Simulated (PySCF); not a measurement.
# C3H3Cl2FGe: core binding energies at several levels of theory, part 4 of 4

PySCF 2.14.0. Atoms count from 0.

### Step 8. X-ray photoelectron lines: SCAN, X2C

Job settings and geometry (Å):

```
{"job": {"kind": "xps", "basis": "def2-TZVP"}, "charge": 0, "multiplicity": 1}
F      2.701566    -0.953881    -0.850855
C      2.219706    -0.045570     0.008041
Cl     2.805530    -0.462427     1.639511
Cl     2.852409     1.552186    -0.465779
C      0.766538    -0.030149    -0.009715
C     -0.448861    -0.025945    -0.035112
Ge    -2.355759    -0.016492    -0.070098
H     -2.853127     0.292582     1.347145
H     -2.827730    -1.402535    -0.525661
H     -2.809593     1.065686    -1.057252
```

Level: delta-SCF UKS SCAN, def2-TZVP on the ionised atom, pcseg-1 elsewhere, spin-free X2C.

The log of the run:

```text
ground state, core basis on atom 0 (F), 151 functions
  cycle   1  E = -3232.75571823  |g| = 7.52e-01
  cycle   2  E = -3232.42995971  |g| = 1.49e+00
  cycle   3  E = -3232.84130450  |g| = 3.19e-01
  cycle   4  E = -3232.86614802  |g| = 1.23e-01
  cycle   5  E = -3232.86983902  |g| = 3.34e-02
  cycle   6  E = -3232.87009570  |g| = 8.48e-03
  cycle   7  E = -3232.87010619  |g| = 2.20e-03
  cycle   8  E = -3232.87011729  |g| = 1.09e-03
  cycle   9  E = -3232.87011446  |g| = 5.10e-04
  cycle  10  E = -3232.87011508  |g| = 4.78e-05
  E(ground) = -3233.01126448 Eh
hole in F 1s of atom 0
  cycle   1  E = -3206.46747908  |g| = 2.46e+00
  cycle   2  E = -3205.17109641  |g| = 2.38e+00
  cycle   3  E = -3206.41375303  |g| = 1.27e+00
  cycle   4  E = -3207.04387025  |g| = 7.78e-01
  cycle   5  E = -3207.31276223  |g| = 2.67e-01
  cycle   6  E = -3207.34097614  |g| = 1.29e-01
  cycle   7  E = -3207.35044755  |g| = 2.74e-02
  cycle   8  E = -3207.35094229  |g| = 6.60e-03
  cycle   9  E = -3207.35096846  |g| = 2.17e-03
  cycle  10  E = -3207.35097017  |g| = 5.70e-04
  cycle  11  E = -3207.35097124  |g| = 2.85e-04
  E(ion) = -3207.49581279 Eh   <S^2> = 0.7570   hole on atom = 1.000   binding energy = 694.311 eV
ground state, core basis on atom 1 (C), 151 functions
  cycle   1  E = -3232.83996027  |g| = 1.04e-01
  cycle   2  E = -3232.83464971  |g| = 2.00e-01
  cycle   3  E = -3232.84135628  |g| = 3.62e-02
  cycle   4  E = -3232.84168488  |g| = 8.07e-03
  cycle   5  E = -3232.84170595  |g| = 8.40e-04
  cycle   6  E = -3232.84170556  |g| = 3.94e-04
  E(ground) = -3232.97955302 Eh
hole in C 1s of atom 1
  cycle   1  E = -3221.36025633  |g| = 1.49e+00
  cycle   2  E = -3213.08116282  |g| = 3.61e+00
  cycle   3  E = -3221.37352682  |g| = 9.09e-01
  cycle   4  E = -3221.55592450  |g| = 8.47e-01
  cycle   5  E = -3221.90864503  |g| = 1.76e-01
  cycle   6  E = -3221.91904431  |g| = 1.21e-01
  cycle   7  E = -3221.92511510  |g| = 3.49e-02
  cycle   8  E = -3221.92567903  |g| = 1.05e-02
  cycle   9  E = -3221.92576859  |g| = 4.80e-03
  cycle  10  E = -3221.92580418  |g| = 2.64e-03
  cycle  11  E = -3221.92582523  |g| = 1.69e-03
  cycle  12  E = -3221.92583072  |g| = 1.18e-03
  cycle  13  E = -3221.92583439  |g| = 7.88e-04
  cycle  14  E = -3221.92583970  |g| = 4.50e-04
  E(ion) = -3222.05866160 Eh   <S^2> = 0.7909   hole on atom = 1.000   binding energy = 297.173 eV
ground state, core basis on atom 2 (Cl), 153 functions
  cycle   1  E = -3232.83923615  |g| = 4.13e-02
  cycle   2  E = -3232.83919426  |g| = 3.31e-02
  cycle   3  E = -3232.83939502  |g| = 1.46e-02
  cycle   4  E = -3232.83944424  |g| = 5.92e-03
  cycle   5  E = -3232.83944965  |g| = 2.85e-03
  cycle   6  E = -3232.83945178  |g| = 3.99e-04
  E(ground) = -3232.96514381 Eh
hole in Cl 1s of atom 2
  cycle   1  E = -3127.60219175  |g| = 3.72e+00
  cycle   2  E = -3126.54854414  |g| = 2.11e+00
  cycle   3  E = -3115.02075874  |g| = 3.59e+00
  cycle   4  E = -3128.51383252  |g| = 5.84e-01
  cycle   5  E = -3128.59695398  |g| = 4.55e-01
  cycle   6  E = -3128.70447555  |g| = 7.85e-02
  cycle   7  E = -3128.70177657  |g| = 1.07e-01
  cycle   8  E = -3128.70768108  |g| = 2.57e-02
  cycle   9  E = -3128.70801910  |g| = 7.70e-03
  cycle  10  E = -3128.70805233  |g| = 2.09e-03
  cycle  11  E = -3128.70805562  |g| = 7.93e-04
  cycle  12  E = -3128.70805687  |g| = 4.07e-04
  E(ion) = -3128.84385696 Eh   <S^2> = 0.7530   hole on atom = 1.000   binding energy = 2833.285 eV
hole in Cl 2p of atom 2
  cycle   1  E = -3224.73575807  |g| = 1.62e+00
  cycle   2  E = -3223.27881784  |g| = 1.67e+00
  cycle   3  E = -3224.48827582  |g| = 1.06e+00
  cycle   4  E = -3225.07659096  |g| = 4.76e-01
  cycle   5  E = -3225.18056159  |g| = 1.64e-01
  cycle   6  E = -3225.18971741  |g| = 1.17e-01
  cycle   7  E = -3225.19741868  |g| = 2.25e-02
  cycle   8  E = -3225.19767643  |g| = 9.34e-03
  cycle   9  E = -3225.19771978  |g| = 3.08e-03
  cycle  10  E = -3225.19772336  |g| = 1.19e-03
  cycle  11  E = -3225.19772280  |g| = 4.50e-04
  E(ion) = -3225.33190993 Eh   <S^2> = 0.7525   hole on atom = 1.001   binding energy = 207.711 eV
  2p3/2 = 207.106 eV   2p1/2 = 208.728 eV
ground state, core basis on atom 4 (C), 151 functions
  cycle   1  E = -3232.83479198  |g| = 3.14e-02
  cycle   2  E = -3232.83450908  |g| = 4.39e-02
  cycle   3  E = -3232.83496576  |g| = 2.03e-02
  cycle   4  E = -3232.83506755  |g| = 5.28e-03
  cycle   5  E = -3232.83507415  |g| = 1.35e-03
  cycle   6  E = -3232.83507607  |g| = 4.28e-04
  E(ground) = -3232.97626365 Eh
hole in C 1s of atom 4
  cycle   1  E = -3221.55320318  |g| = 1.48e+00
  cycle   2  E = -3219.05979092  |g| = 2.42e+00
  cycle   3  E = -3221.93322637  |g| = 5.29e-01
  cycle   4  E = -3222.01003472  |g| = 4.59e-01
  cycle   5  E = -3222.09972668  |g| = 2.15e-01
  cycle   6  E = -3222.12108555  |g| = 6.75e-02
  cycle   7  E = -3222.12351312  |g| = 2.10e-02
  cycle   8  E = -3222.12393670  |g| = 8.68e-03
  cycle   9  E = -3222.12414957  |g| = 5.94e-03
  cycle  10  E = -3222.12430632  |g| = 2.43e-03
  cycle  11  E = -3222.12432603  |g| = 1.38e-03
  cycle  12  E = -3222.12432739  |g| = 9.82e-04
  cycle  13  E = -3222.12432668  |g| = 3.84e-04
  E(ion) = -3222.26296279 Eh   <S^2> = 0.8418   hole on atom = 1.000   binding energy = 291.524 eV
ground state, core basis on atom 5 (C), 151 functions
  cycle   1  E = -3232.83453676  |g| = 3.16e-02
  cycle   2  E = -3232.83282639  |g| = 8.68e-02
  cycle   3  E = -3232.83475087  |g| = 1.10e-02
  cycle   4  E = -3232.83477331  |g| = 3.23e-03
  cycle   5  E = -3232.83477558  |g| = 9.25e-04
  cycle   6  E = -3232.83477411  |g| = 2.02e-04
  E(ground) = -3232.97508812 Eh
hole in C 1s of atom 5
  cycle   1  E = -3221.55562771  |g| = 1.47e+00
  cycle   2  E = -3217.48186838  |g| = 2.58e+00
  cycle   3  E = -3221.73527871  |g| = 7.64e-01
  cycle   4  E = -3221.87532387  |g| = 7.33e-01
  cycle   5  E = -3222.08707890  |g| = 3.02e-01
  cycle   6  E = -3222.13046652  |g| = 7.49e-02
  cycle   7  E = -3222.13254187  |g| = 3.46e-02
  cycle   8  E = -3222.13316943  |g| = 9.94e-03
  cycle   9  E = -3222.13339674  |g| = 6.96e-03
  cycle  10  E = -3222.13355073  |g| = 4.55e-03
  cycle  11  E = -3222.13360018  |g| = 3.08e-03
  cycle  12  E = -3222.13360684  |g| = 9.86e-04
  cycle  13  E = -3222.13360761  |g| = 4.56e-04
  E(ion) = -3222.27225871 Eh   <S^2> = 0.8437   hole on atom = 1.000   binding energy = 291.239 eV
```

Wall time 42 s (1 thread of Arm Neoverse V1, shared host); peak memory 0.49 GiB.

The holes in one table. −ε is the ground-state orbital energy:

```tsv
hole	stands for	environment	ΔSCF (eV; 2p as the shell's mean)	−ε (eV)	⟨S²⟩
F1s on F0	F0	fluorine on an sp3 carbon	694.31	668.1	0.757
C1s on C1	C1	propargylic fully substituted sp3 carbon bonded to 2 Cl and F	297.17	280.0	0.791
Cl1s on Cl2	Cl2, Cl3	chlorine bonded to C	2833.28	2765.1	0.753
Cl2p on Cl2	Cl2, Cl3	chlorine bonded to C	207.65	194.4	0.752
C1s on C4	C4	alkyne carbon	291.52	274.6	0.842
C1s on C5	C5	alkyne carbon	291.24	274.5	0.844
```

Each hole run stands for the others of its class of like atoms.

With the spin-orbit splitting: Cl2 2p3/2 207.11, 2p1/2 208.73 eV. The table gives each 2p level as the mean over the whole 2p shell (two parts 2p3/2, one part 2p1/2), which differs a little from the single hole in the log.

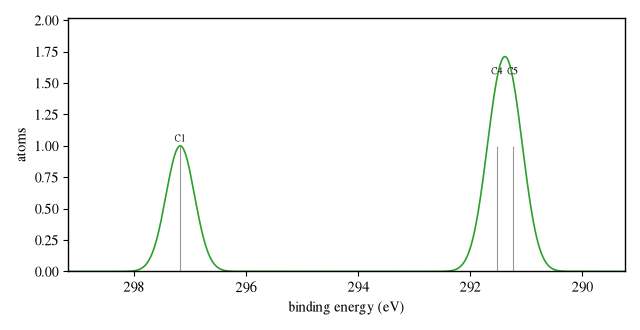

The C1s photoelectron lines, weighted by the number of atoms. Lines are broadened to a width of 0.60 eV (Gaussian).

### Step 9. Core-electron binding energies: SCAN, non-relativistic

The job, as its differences from that of step 8:

```diff
@@ -1,2 +1,2 @@
-{"job": {"kind": "xps", "basis": "def2-TZVP"}, "charge": 0, "multiplicity": 1}
+{"job": {"kind": "xps", "x2c": false}, "charge": 0, "multiplicity": 1}
 F      2.701566    -0.953881    -0.850855
```

Method: delta-SCF UKS SCAN, pcX-2 on the ionised atom, pcseg-1 elsewhere, non-relativistic.

The log of the run:

```text
ground state, core basis on atom 0 (F), 165 functions
  cycle   1  E = -3212.88557339  |g| = 7.65e-01
  cycle   2  E = -3212.56888037  |g| = 1.49e+00
  cycle   3  E = -3212.97206013  |g| = 3.26e-01
  cycle   4  E = -3212.99691638  |g| = 1.39e-01
  cycle   5  E = -3213.00158807  |g| = 3.71e-02
  cycle   6  E = -3213.00188874  |g| = 9.09e-03
  cycle   7  E = -3213.00190973  |g| = 2.48e-03
  cycle   8  E = -3213.00191126  |g| = 1.18e-03
  cycle   9  E = -3213.00191143  |g| = 5.47e-04
  cycle  10  E = -3213.00191293  |g| = 4.87e-05
  E(ground) = -3213.14180228 Eh
hole in F 1s of atom 0
  cycle   1  E = -3186.62432539  |g| = 2.58e+00
  cycle   2  E = -3185.28288516  |g| = 2.63e+00
  cycle   3  E = -3186.66489358  |g| = 1.23e+00
  cycle   4  E = -3187.17506621  |g| = 8.31e-01
  cycle   5  E = -3187.49630753  |g| = 2.60e-01
  cycle   6  E = -3187.52232609  |g| = 1.29e-01
  cycle   7  E = -3187.53172431  |g| = 2.75e-02
  cycle   8  E = -3187.53222556  |g| = 7.00e-03
  cycle   9  E = -3187.53225931  |g| = 2.39e-03
  cycle  10  E = -3187.53225827  |g| = 6.38e-04
  cycle  11  E = -3187.53225735  |g| = 3.01e-04
  E(ion) = -3187.67558417 Eh   <S^2> = 0.7577   hole on atom = 1.000   binding energy = 692.971 eV
ground state, core basis on atom 1 (C), 165 functions
  cycle   1  E = -3212.97027973  |g| = 1.07e-01
  cycle   2  E = -3212.96580125  |g| = 1.89e-01
  cycle   3  E = -3212.97156605  |g| = 3.33e-02
  cycle   4  E = -3212.97164825  |g| = 2.84e-02
  cycle   5  E = -3212.97185489  |g| = 1.74e-03
  cycle   6  E = -3212.97185595  |g| = 4.94e-04
  E(ground) = -3213.10800275 Eh
hole in C 1s of atom 1
  cycle   1  E = -3201.49043953  |g| = 1.52e+00
  cycle   2  E = -3193.06355542  |g| = 3.84e+00
  cycle   3  E = -3201.57604306  |g| = 8.73e-01
  cycle   4  E = -3201.67765930  |g| = 8.64e-01
  cycle   5  E = -3202.05218381  |g| = 1.81e-01
  cycle   6  E = -3202.06579532  |g| = 1.09e-01
  cycle   7  E = -3202.07032855  |g| = 3.81e-02
  cycle   8  E = -3202.07104089  |g| = 1.04e-02
  cycle   9  E = -3202.07112563  |g| = 4.98e-03
  cycle  10  E = -3202.07116148  |g| = 2.50e-03
  cycle  11  E = -3202.07118005  |g| = 1.49e-03
  cycle  12  E = -3202.07118355  |g| = 1.00e-03
  cycle  13  E = -3202.07118795  |g| = 8.28e-04
  cycle  14  E = -3202.07119397  |g| = 4.46e-04
  E(ion) = -3202.20246881 Eh   <S^2> = 0.7927   hole on atom = 1.000   binding energy = 296.755 eV
ground state, core basis on atom 2 (Cl), 176 functions
  cycle   1  E = -3212.98315193  |g| = 3.74e-02
  cycle   2  E = -3212.98313605  |g| = 2.56e-02
  cycle   3  E = -3212.98312205  |g| = 2.56e-02
  cycle   4  E = -3212.98325912  |g| = 9.47e-03
  cycle   5  E = -3212.98327838  |g| = 2.73e-03
  cycle   6  E = -3212.98328514  |g| = 6.81e-04
  cycle   7  E = -3212.98328067  |g| = 1.08e-04
  E(ground) = -3213.10645023 Eh
hole in Cl 1s of atom 2
  cycle   1  E = -3108.13749186  |g| = 5.42e+00
  cycle   2  E = -3107.20322253  |g| = 2.48e+00
  cycle   3  E = -3091.08750703  |g| = 3.40e+00
  cycle   4  E = -3109.21297058  |g| = 5.20e-01
  cycle   5  E = -3109.05553675  |g| = 7.76e-01
  cycle   6  E = -3109.36309609  |g| = 1.50e-01
  cycle   7  E = -3109.37414165  |g| = 5.62e-02
  cycle   8  E = -3109.37563895  |g| = 1.60e-02
  cycle   9  E = -3109.37573467  |g| = 1.10e-02
  cycle  10  E = -3109.37578968  |g| = 4.49e-03
  cycle  11  E = -3109.37580038  |g| = 1.28e-03
  cycle  12  E = -3109.37580148  |g| = 7.63e-04
  cycle  13  E = -3109.37579948  |g| = 3.94e-04
  E(ion) = -3109.50741503 Eh   <S^2> = 0.7535   hole on atom = 1.000   binding energy = 2819.073 eV
hole in Cl 2p of atom 2
  cycle   1  E = -3204.89239062  |g| = 1.70e+00
  cycle   2  E = -3203.48566092  |g| = 1.74e+00
  cycle   3  E = -3204.64055803  |g| = 1.07e+00
  cycle   4  E = -3205.24835393  |g| = 4.64e-01
  cycle   5  E = -3205.34314478  |g| = 1.75e-01
  cycle   6  E = -3205.35366945  |g| = 1.18e-01
  cycle   7  E = -3205.36143815  |g| = 2.24e-02
  cycle   8  E = -3205.36167844  |g| = 1.03e-02
  cycle   9  E = -3205.36173215  |g| = 3.40e-03
  cycle  10  E = -3205.36173753  |g| = 1.33e-03
  cycle  11  E = -3205.36173883  |g| = 4.74e-04
  E(ion) = -3205.49385665 Eh   <S^2> = 0.7528   hole on atom = 1.001   binding energy = 207.149 eV
  2p3/2 = 206.536 eV   2p1/2 = 208.164 eV
ground state, core basis on atom 4 (C), 165 functions
  cycle   1  E = -3212.96540738  |g| = 4.98e-02
  cycle   2  E = -3212.96490290  |g| = 5.31e-02
  cycle   3  E = -3212.96542678  |g| = 3.38e-02
  cycle   4  E = -3212.96563972  |g| = 1.87e-02
  cycle   5  E = -3212.96572923  |g| = 2.99e-03
  cycle   6  E = -3212.96573354  |g| = 5.16e-04
  cycle   7  E = -3212.96573179  |g| = 9.63e-05
  E(ground) = -3213.10508109 Eh
hole in C 1s of atom 4
  cycle   1  E = -3201.68562767  |g| = 1.52e+00
  cycle   2  E = -3199.09846330  |g| = 2.59e+00
  cycle   3  E = -3202.10825816  |g| = 4.91e-01
  cycle   4  E = -3202.13469804  |g| = 5.00e-01
  cycle   5  E = -3202.25012920  |g| = 2.13e-01
  cycle   6  E = -3202.27063073  |g| = 6.89e-02
  cycle   7  E = -3202.27303234  |g| = 2.22e-02
  cycle   8  E = -3202.27351862  |g| = 9.11e-03
  cycle   9  E = -3202.27374616  |g| = 6.12e-03
  cycle  10  E = -3202.27387464  |g| = 2.88e-03
  cycle  11  E = -3202.27388094  |g| = 2.59e-03
  cycle  12  E = -3202.27388405  |g| = 8.79e-04
  cycle  13  E = -3202.27388610  |g| = 2.10e-04
  E(ion) = -3202.41092562 Eh   <S^2> = 0.8489   hole on atom = 1.000   binding energy = 291.003 eV
ground state, core basis on atom 5 (C), 165 functions
  cycle   1  E = -3212.96581359  |g| = 4.69e-02
  cycle   2  E = -3212.96446851  |g| = 7.72e-02
  cycle   3  E = -3212.96567821  |g| = 3.47e-02
  cycle   4  E = -3212.96598413  |g| = 8.62e-03
  cycle   5  E = -3212.96600195  |g| = 1.34e-03
  cycle   6  E = -3212.96600258  |g| = 2.78e-04
  E(ground) = -3213.10446176 Eh
hole in C 1s of atom 5
  cycle   1  E = -3201.68969010  |g| = 1.51e+00
  cycle   2  E = -3197.55147150  |g| = 2.76e+00
  cycle   3  E = -3201.91418062  |g| = 7.51e-01
  cycle   4  E = -3201.99698134  |g| = 7.80e-01
  cycle   5  E = -3202.24327927  |g| = 2.88e-01
  cycle   6  E = -3202.28288623  |g| = 6.95e-02
  cycle   7  E = -3202.28461907  |g| = 3.66e-02
  cycle   8  E = -3202.28531649  |g| = 1.09e-02
  cycle   9  E = -3202.28555608  |g| = 7.20e-03
  cycle  10  E = -3202.28570256  |g| = 4.69e-03
  cycle  11  E = -3202.28573539  |g| = 3.29e-03
  cycle  12  E = -3202.28574430  |g| = 9.76e-04
  cycle  13  E = -3202.28574772  |g| = 3.29e-04
  E(ion) = -3202.42281576 Eh   <S^2> = 0.8524   hole on atom = 1.000   binding energy = 290.662 eV
```

Wall time 44 s (1 thread of Arm Neoverse V1, shared host); peak memory 0.66 GiB.

The holes in one table. −ε is the ground-state orbital energy:

```tsv
hole	stands for	environment	ΔSCF (eV; 2p as the shell's mean)	−ε (eV)	⟨S²⟩
F1s on F0	F0	fluorine on an sp3 carbon	692.97	667.4	0.758
C1s on C1	C1	propargylic fully substituted sp3 carbon bonded to 2 Cl and F	296.75	280.1	0.793
Cl1s on Cl2	Cl2, Cl3	chlorine bonded to C	2819.07	2754.4	0.754
Cl2p on Cl2	Cl2, Cl3	chlorine bonded to C	207.08	194.1	0.753
C1s on C4	C4	alkyne carbon	291.00	274.6	0.849
C1s on C5	C5	alkyne carbon	290.66 (doubtful)	274.5	0.852
```

Each hole run stands for the others of its class of like atoms.

Doubtful: the ion did not converge, its hole moved, or its ⟨S²⟩ is well above 0.75. Rows just under that mark are hardly safer.

With the spin-orbit splitting: Cl2 2p3/2 206.54, 2p1/2 208.16 eV. The table gives each 2p level as the mean over the whole 2p shell (two parts 2p3/2, one part 2p1/2), which differs a little from the single hole in the log.

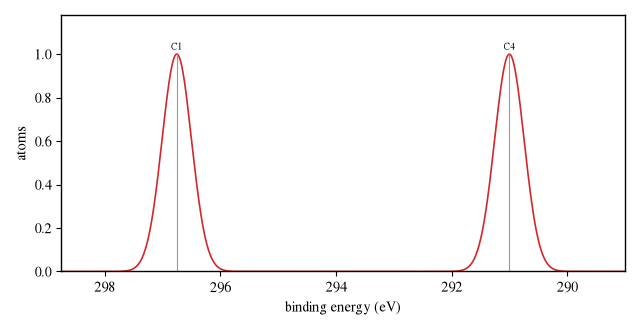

The C1s photoelectron lines, weighted by the number of atoms. Only 2 of the 3 C atoms are covered by sound results. Lines are broadened to a width of 0.60 eV (Gaussian).

### Step 10. What came out

What follows sums up all 4 parts.

| quantity | value |
| --- | --- |
| C1s binding energies, SCAN/pcX-2 (standing for 2 of 3 atoms) | C1 296.84, C4 291.09 eV |
| F1s binding energies, SCAN/pcX-2 | F0 693.60 eV |
| Cl1s binding energies, SCAN/pcX-2 | Cl2 2829.11 eV |
| Cl2p binding energies, SCAN/pcX-2 | Cl2 207.09 eV |
| C1s binding energies, B3LYP/pcX-2 | C1 296.71, C4 291.20, C5 290.85 eV |
| F1s binding energies, B3LYP/pcX-2 | F0 693.23 eV |
| Cl1s binding energies, B3LYP/pcX-2 | Cl2 2826.72 eV |
| Cl2p binding energies, B3LYP/pcX-2 | Cl2 206.66 eV |
| C1s binding energies, PBE0/pcX-2 | C1 296.32, C4 290.70, C5 290.39 eV |
| F1s binding energies, PBE0/pcX-2 | F0 692.69 eV |
| Cl1s binding energies, PBE0/pcX-2 | Cl2 2826.14 eV |
| Cl2p binding energies, PBE0/pcX-2 | Cl2 206.50 eV |
| C1s binding energies, PBE/pcX-2 | C1 295.57, C4 290.20, C5 289.87 eV |
| F1s binding energies, PBE/pcX-2 | F0 692.32 eV |
| Cl1s binding energies, PBE/pcX-2 | Cl2 2824.51 eV |
| Cl2p binding energies, PBE/pcX-2 | Cl2 205.90 eV |
| F1s binding energies, HF/pcX-2 | F0 692.95 eV |
| Cl1s binding energies, HF/pcX-2 | Cl2 2830.42 eV |
| Cl2p binding energies, HF/pcX-2 | Cl2 206.81 eV |
| C1s binding energies, SCAN/pcX-1 | C1 296.82, C4 291.15, C5 290.83 eV |
| F1s binding energies, SCAN/pcX-1 | F0 693.76 eV |
| Cl1s binding energies, SCAN/pcX-1 | Cl2 2829.12 eV |
| Cl2p binding energies, SCAN/pcX-1 | Cl2 207.19 eV |
| C1s binding energies, SCAN/def2-TZVP | C1 297.17, C4 291.52, C5 291.24 eV |
| F1s binding energies, SCAN/def2-TZVP | F0 694.31 eV |
| Cl1s binding energies, SCAN/def2-TZVP | Cl2 2833.28 eV |
| Cl2p binding energies, SCAN/def2-TZVP | Cl2 207.65 eV |
| C1s binding energies, SCAN/pcX-2, non-relativistic (standing for 2 of 3 atoms) | C1 296.75, C4 291.00 eV |
| F1s binding energies, SCAN/pcX-2, non-relativistic | F0 692.97 eV |
| Cl1s binding energies, SCAN/pcX-2, non-relativistic | Cl2 2819.07 eV |
| Cl2p binding energies, SCAN/pcX-2, non-relativistic | Cl2 207.08 eV |

Single values in the summary come from the first sound run of each kind (SCAN/pcX-2), which need not be the best level. At SCAN/pcX-2: C1 (propargylic fully substituted sp3 carbon bonded to 2 Cl and F) binds its C1s electron 5.75 eV more tightly than C4 (alkyne carbon). Only 2 of the 3 C atoms are covered by sound results. At B3LYP/pcX-2: C1 (propargylic fully substituted sp3 carbon bonded to 2 Cl and F) binds its C1s electron 5.86 eV more tightly than C5 (alkyne carbon). At PBE0/pcX-2: C1 (propargylic fully substituted sp3 carbon bonded to 2 Cl and F) binds its C1s electron 5.94 eV more tightly than C5 (alkyne carbon). At PBE/pcX-2: The C1s levels kept as sound span 5.70 eV, from C5 (alkyne carbon) up to C1 (propargylic fully substituted sp3 carbon bonded to 2 Cl and F). At SCAN/pcX-1: The C1s levels kept as sound span 5.99 eV, from C5 (alkyne carbon) up to C1 (propargylic fully substituted sp3 carbon bonded to 2 Cl and F). At SCAN/def2-TZVP: The C1s levels kept as sound span 5.93 eV, from C5 (alkyne carbon) up to C1 (propargylic fully substituted sp3 carbon bonded to 2 Cl and F). At SCAN/pcX-2, non-relativistic: The C1s levels kept as sound span 5.75 eV, from C4 (alkyne carbon) up to C1 (propargylic fully substituted sp3 carbon bonded to 2 Cl and F).
